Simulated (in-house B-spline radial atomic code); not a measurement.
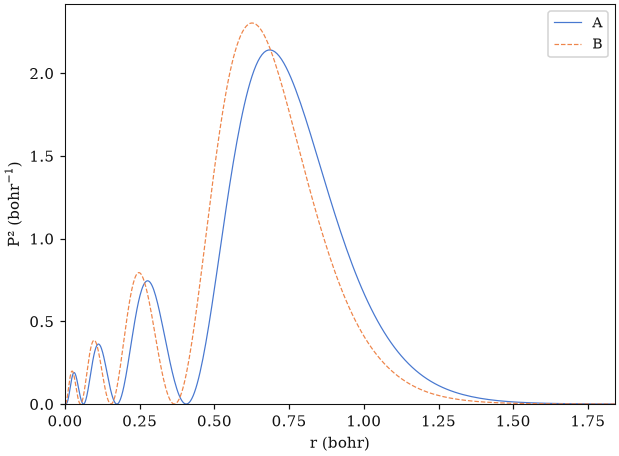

System: the neptunium ion Np²²⁺, configuration [Xe] 4f14 5d3 (open shells shared over both j by 2j + 1). Computed with an in-house B-spline radial code: Dirac-Hartree-Fock, average of configuration, Fermi nucleus, basis-set limit.

```
Z = 93
electrons = 71.0
configuration = [Xe] 4f14 5d3
hamiltonian = dirac
method = hf
spin_polarised = False
nucleus = fermi
rms_radius = 5.743554869145866
mass_number = 237
atomic_mass = 237.04817164
speed_of_light = 137.035999084
```

The plot shows the radial probability densities P² (large components) of 5p1/2 and 5p3/2.

Q: Which curve belongs to which orbital?

Answer: A is 5p3/2; B is 5p1/2. 5p1/2: outer maximum at 0.625 bohr, ⟨r⟩ = 0.649 bohr, 3 nodes, eigenvalue −741.8 eV; 5p3/2: outer maximum at 0.686 bohr, ⟨r⟩ = 0.708 bohr, 3 nodes, eigenvalue −672.9 eV.

A run of the calculation behind this took 2 s on one thread (processor not recorded).
